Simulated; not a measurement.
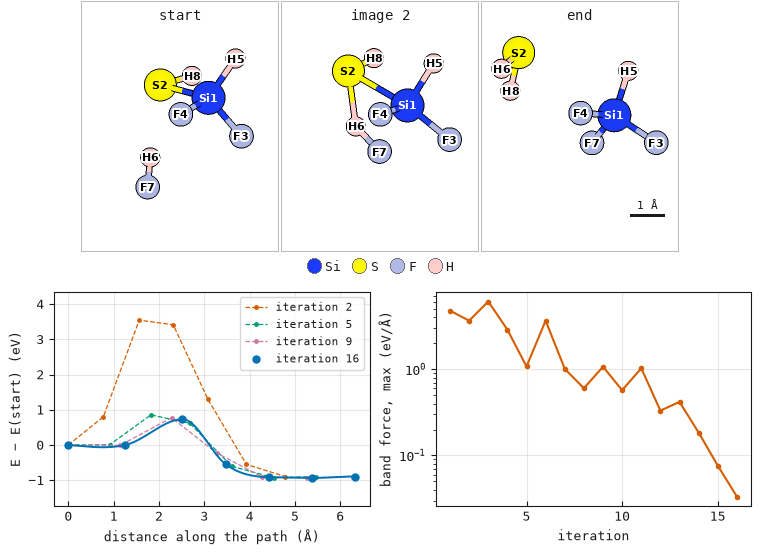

NEB run on SiH$_{3}$SF$_{3}$, made up of SiH₂SF₂ and HF. Images are numbered from 0 (start) to 6 (end). The plot follows the band through its iterations. The picture is a ball-and-stick view, seen from a free direction.

All numbers below come from RKS PBE0-D4/def2-SVP. Run with 5 movable images; climbing image.

### How did the profile develop, and is the result final?

The run is converged, with reservations. The band converged in 16 iterations. The largest component of the band force went from 4.8 to 0.033 eV/Å. The climbing image converged on the top of the path. The largest force component is 0.89 eV/Å at the start and 1.07 eV/Å at the end; unless such forces sit on atoms held in place, that end is no minimum, and the barrier measured from it can be far off. The first iteration put the highest image at 5.36 eV. The energy climbs by 0.73 eV to image 2 and then falls by 1.63 eV, so the end point sits at −0.90 eV. Image 5 lies below both ends, at −0.94 eV, so an end isn't at the bottom of its valley.

Limits of the set-up: the start holds two separate molecules, 2.3 Å apart at their closest, whose relative position is a soft coordinate.

A run of the calculation behind this (8 atoms in its input) took 2.2 min of wall time on 4 threads of Arm Neoverse V2. Command: `dft run in.yaml --threads 4 --pin off --events-out ev --progress --plain --max-ram 9574MiB`. The host was shared, and the program was a development build.
